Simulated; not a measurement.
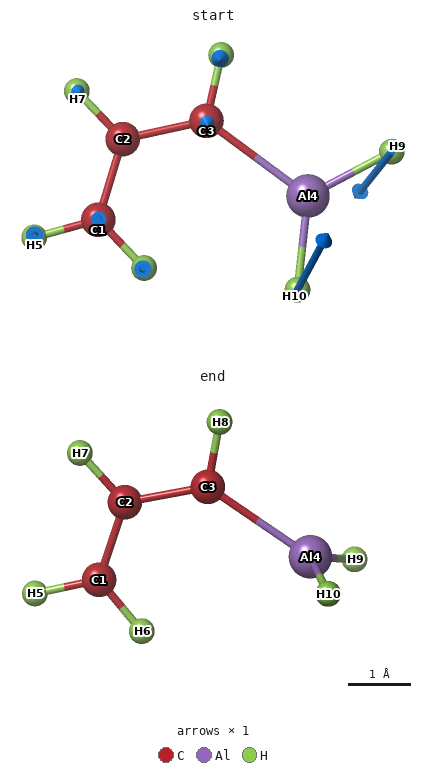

The structure of C3H6Al (charge +1) before (top) and after (bottom) a relaxation, at one scale. The blue arrows give the displacements, at their true length.

The picture is a ball-and-stick view, seen face on.

All numbers below come from an electronic-structure code, RKS PBE0-D4/def2-TZVP. Settings: force threshold 0.005 eV/Å; at most 200 steps.

Question: What changed between the two?

Answer: Over 41 accepted moves (47 points after the start) the energy falls by 8.53 kJ/mol. The largest force component goes from 0.49 to 0.003 eV/Å. The line search rejected the trial steps at points 7, 10, 11, 15, 26, 37 of the run, counted from 0. The forces were under the threshold at step 5 (counted from 0), but the run went on from there. The atom that moves furthest after the best rigid fit is H10 (1.72 Å). Largest moves by element: H 1.72 Å, C 0.32 Å, Al 0.09 Å. Among the contacts that change: C3–Al4 2.065 → 2.019 Å, Al4–H10 1.540 → 1.569 Å, C1–C2 1.372 → 1.365 Å. Bond angles that change, for instance: H9–Al4–H10 124.0° → 135.2°, C3–Al4–H10 120.4° → 112.4°, C2–C3–Al4 131.2° → 134.4°. Among other motions, groups turn about C3–Al4 by about 90°.

The PBE0-D4/def2-TZVP relaxation behind this (10 atoms in its input) needed 2.1 min of wall time on 2 threads of Intel Xeon at 2.3 GHz. Command: `dft run in.yaml --threads 2 --pin off --events-out ev --progress --plain --max-ram 4352MiB`. The host was shared with other jobs. The program was a development build.
